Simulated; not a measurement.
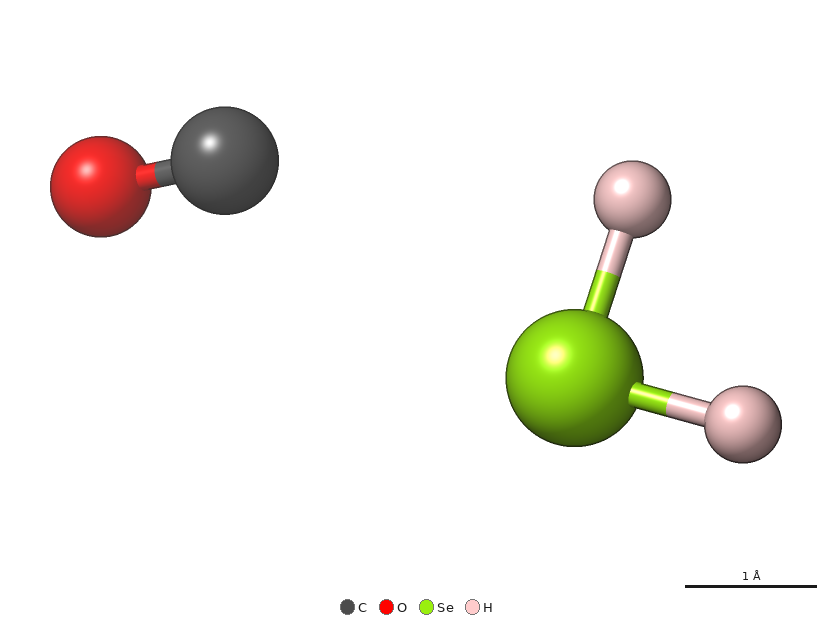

Source: calculation with the program.

Rendered structure (ball-and-stick style). Every bond is drawn as one stick, whatever its order.

Geometry: a pair of rigid molecules at a changed separation.

**Count the atoms of each element.**

CH₂OSe, 5 atoms: 1 carbon, 2 hydrogen, 1 oxygen and 1 selenium. Judged by distances it falls into 2 fragments: CO, H2Se.

**What is its SMILES?**

[C-]#[O+].[SeH2]

**How many bonds of each kind are drawn?**

2 Se–H, 1 C–O.

The PBE-D4/def2-TZVPPD run behind this (5 atoms in its input) took 1.6 s of wall time on 2 threads of Arm Neoverse V1. The host was shared, so the time is rough. The program was a development build.
